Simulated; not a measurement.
Run report: KLi, single-point calculation

KLi, computed with RPA (PBE)/def2-SVPD, RKS.

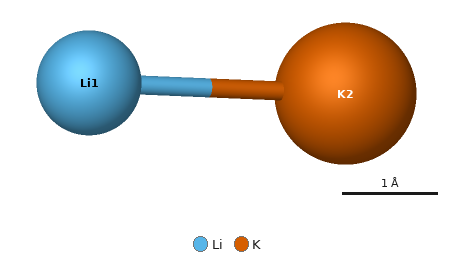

The structure as given in the input (ball-and-stick view, seen at a tilt; atoms are numbered from 1 in the order of the input). Sticks mark near contacts. Bond lengths as drawn: K–Li 2.92 Å.

Input
```yaml
crystal:
  periodic: [false, false, false]
  atoms:
    - {symbol: Li, position_ang: [3.652060, -1.428270, -3.153290]}
    - {symbol: K, position_ang: [1.548060, -0.486100, -1.362610]}
basis:
  gaussian: {orbitals: def2-SVPD}
magnetization: {spin_polarized: false, initial_magnetization: 0}
hamiltonian: {xc: pbe}
correlation: {method: rpa, frozen_orbitals: {K: 5, Li: 0}}
```

Launched with:
```bash
dft run molecule.yaml --threads 1 --pin off --max-ram 2610MiB --events-out events.jsonl --progress --plain --runs-dir runs
```

The program's output
```
Functional definition: PBE
  name "PBE"
  parameter kappa = 0.804
  parameter beta = 0.06672455060314922
  exchange = pbe_x(kappa = kappa, mu = beta*pi^2/3)
  correlation = pbe_c(beta = beta)
426 factors; integrals over basis functions are off by at most 2.6e-4 eV
mean field evaluation 1: about -16519.3327 eV, gradient 7.0e0 eV
mean field evaluation 2: about -16519.3309 eV, gradient 7.0e0 eV
mean field evaluation 4: about -16519.6421 eV, gradient 1.6e0 eV
mean field evaluation 8: about -16519.6971 eV, gradient 7.8e-2 eV
mean field evaluation 16: about -16516.0922 eV, gradient 8.5e0 eV
mean field -16519.69722776 eV, -607.0876756671 hartree, gradient 8.7e-6 eV, S^2 0.000000; 0 other end points of the search recorded, 0 dependent functions left out
5 core orbitals not correlated: weight in the atoms' cores, before any rotation towards them, 1.000 or more for the frozen orbitals, at most 0.000 for the correlated occupied ones
reference -16503.46680507 eV, -606.4912186349 hartree; 6, 6 occupied and 28, 28 virtual orbitals, 426 factors
Total energy: -16507.08819723 eV, -606.6243023419 hartree
```

Key numbers

```csv
quantity,value
outcome,converged
total energy,−606.624302 hartree
SCF energy,−607.087677 hartree
correlation energy,−0.133084 hartree
basis functions,39
SCF solution under orbital rotations,stable
hardware,"1 thread of Intel Xeon @ 2.50GHz (Skylake/Cascade Lake), 189 GiB of memory available, shared host"
wall time,3.6 s
peak memory,0.11 GiB
```
